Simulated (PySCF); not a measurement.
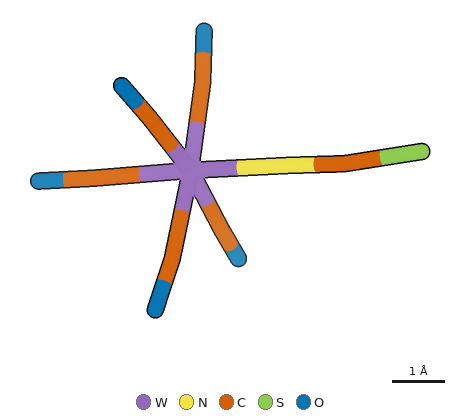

This is the input geometry for a relaxation of WC6NSO5 (charge −1). The picture is a stick view, seen at a tilt.

The start comes from GFN2-xTB. Its atoms were then displaced at random by about 0.03 Å.

The calculation used PBE0-D3(BJ)/def2-SVP geometry optimisation, gas phase in PySCF.

```xyz
14

W     0.0644   -0.0757   -0.3004
N    -0.0277   -0.0148    1.8294
C    -0.0828   -0.0116    2.9802
S     0.0633   -0.0036    4.5879
C     0.0065   -0.0174   -2.3144
O     0.0092    0.0190   -3.4466
C     2.0295   -0.0104   -0.3404
O     3.1873    0.0089   -0.4910
C    -1.9994    0.0227   -0.3093
O    -3.1402    0.0024   -0.4878
C    -0.0172    1.9896   -0.3266
O     0.0311    3.1402   -0.4756
C    -0.0876   -1.9658   -0.3844
O    -0.0558   -3.1273   -0.4778
```

**What does the optimiser find from here?**

Over 8 geometry steps the energy falls by 70.6 kJ/mol. The atom that moves furthest after the best rigid fit is C13 (0.12 Å). By element the largest moves are C 0.12 Å, W 0.11 Å, S 0.09 Å, O 0.09 Å, N 0.03 Å. Near-neighbour distances that change, for instance: W1–C13 1.898 → 2.061 Å, W1–C7 1.967 → 2.061 Å, W1–N2 2.133 → 2.174 Å, C5–O6 1.133 → 1.162 Å. Among the angles between lasting bonds that change: N2–C3–S4 172.1° → 180.0°, W1–C9–O10 170.6° → 177.2°, C7–W1–C13 96.4° → 89.9°. Cost: 5 min on 1 thread of Arm Neoverse V2 (shared host).

Step by step:

```tsv
step	E − E(0), kJ/mol
0	0.00
1	-59.13
2	-69.31
3	-70.05
4	-70.39
5	-70.50
6	-70.58
7	-70.60
8	-70.61
```

Final geometry:

```xyz
14

W     0.0012    0.0007   -0.3442
N     0.0021   -0.0049    1.8301
C    -0.0056   -0.0136    3.0103
S    -0.0162   -0.0255    4.6319
C    -0.0029    0.0008   -2.3389
O    -0.0059   -0.0022   -3.5013
C     2.0619   -0.0173   -0.3771
O     3.2089   -0.0297   -0.4548
C    -2.0598    0.0173   -0.3673
O    -3.2073    0.0279   -0.4362
C     0.0173    2.0612   -0.3647
O     0.0256    3.2090   -0.4277
C    -0.0149   -2.0602   -0.3716
O    -0.0239   -3.2074   -0.4451
```

The end point in the same view:

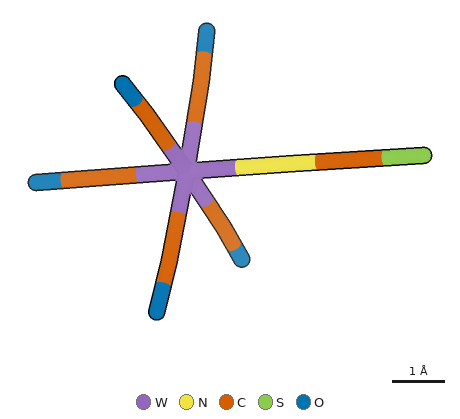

Limits of the set-up: the basis has no diffuse functions, which an anion needs.
